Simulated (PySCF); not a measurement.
**C5H9NOSi: density, localisation and related maps**

```yaml
atoms:
  - { symbol: C, position_ang: [-2.5370, 1.9951, -0.1929] }
  - { symbol: C, position_ang: [-1.9064, 1.0044, 0.0387] }
  - { symbol: C, position_ang: [-1.1044, -0.1864, 0.2664] }
  - { symbol: C, position_ang: [-1.6533, -1.3716, -0.5336] }
  - { symbol: N, position_ang: [0.2852, 0.0780, -0.0815] }
  - { symbol: C, position_ang: [1.3115, -0.1090, 0.7765] }
  - { symbol: O, position_ang: [1.1402, -0.5183, 1.9127] }
  - { symbol: Si, position_ang: [3.0816, 0.2556, 0.1312] }
  - { symbol: H, position_ang: [-3.1081, 2.8577, -0.3680] }
  - { symbol: H, position_ang: [-1.0998, -0.4262, 1.3376] }
  - { symbol: H, position_ang: [-1.6547, -1.1420, -1.5976] }
  - { symbol: H, position_ang: [-2.6725, -1.5877, -0.2238] }
  - { symbol: H, position_ang: [-1.0364, -2.2503, -0.3597] }
  - { symbol: H, position_ang: [0.4681, 0.4181, -1.0123] }
  - { symbol: H, position_ang: [2.9610, 1.1071, -1.0587] }
  - { symbol: H, position_ang: [3.8316, 0.9109, 1.1938] }
  - { symbol: H, position_ang: [3.6865, -1.0234, -0.2386] }
```

Geometry: GFN2-xTB.

Theory: B3LYP/def2-SVPD, SCF density, gas phase in PySCF.

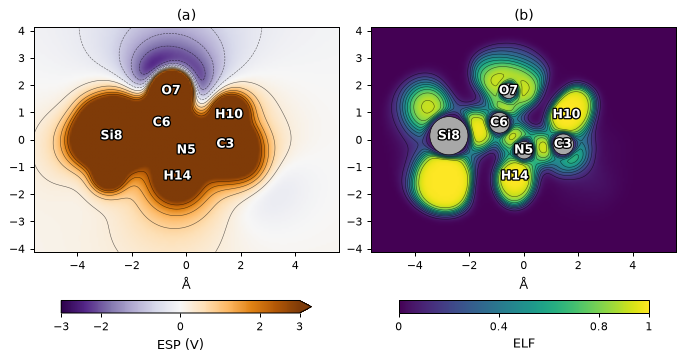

Figure 1. (a) molecular electrostatic potential; (b) electron localisation function on the plane of atoms N5, C6 and O7. Grey discs cover the atomic cores in the ELF map.

What do the fields say about this system?

The plane passes through C, N, O, Si and H nuclei. C–O (1.22 Å): the ELF peaks at about 0.85 between the atoms: a multiple bond. C–N (1.35 Å): the ELF peaks at about 0.90 between the atoms (localised, covalent bonding). C–Si (1.92 Å): the ELF peaks at about 1 between the atoms, as expected for localised, covalent bonding. N–H (1.01 Å): the ELF climbs to about 1 towards the hydrogen, as it does in any bond to H (an ordinary covalent bond to hydrogen). C–N (1.46 Å): the ELF peaks at about 0.95 between the atoms, as expected for a covalent bond. The ELF also peaks beside O7, away from the bonds: lone-pair regions. In this plane, outside the dense part of the molecule, the potential is most negative (−2.4 V) near O7.

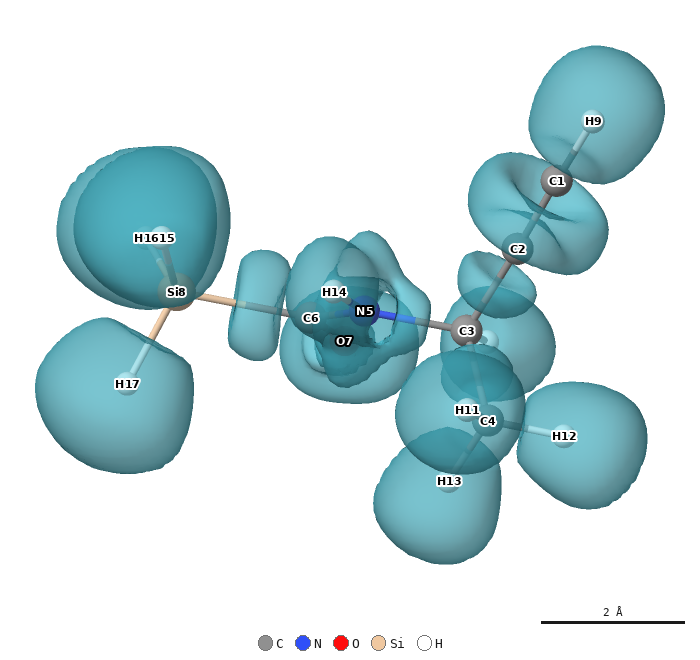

Figure 2. Isosurface of the ELF at 0.75 (cyan), seen at a tilt. Core shells and regions of very low density are left out.

Identify the bonds, lone pairs and shells in this picture.

The ELF exceeds this value in three regions between bonded C–C atoms (shared pairs), one region between bonded C–Si atoms (shared pairs), eight regions around hydrogen nuclei, one region on O in which the atom's valence shell and bonds are merged and one joined region spread over several atoms (H, N), in which their bonds and any lone pairs are merged. Along the contacts the grid gives the following. C–C (1.20 Å): the ELF peaks at about 0.85 between the atoms (a short, multiple covalent bond).

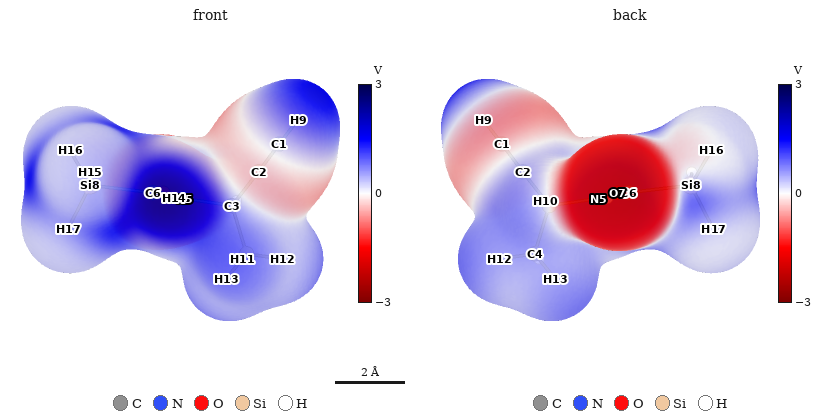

Figure 3. The molecular electrostatic potential painted on the density surface at 0.002 e/bohr³, seen from the front and from behind; red is negative and blue positive.

Describe the electrostatic potential map.

The most negative region (about −1.9 V, or −44 kcal/mol for a unit charge) lies over O7, the most positive (about +2.2 V, or +51 kcal/mol for a unit charge) over H14. O7 is a likely acceptor of a hydrogen bond.

Cost: the TDDFT B3LYP/def2-SVPD run behind this (17 atoms in its input) needed 1.9 min of wall time on one thread of Arm Neoverse N1, with a peak memory of 0.92 GiB. The host was shared, so the time is rough.
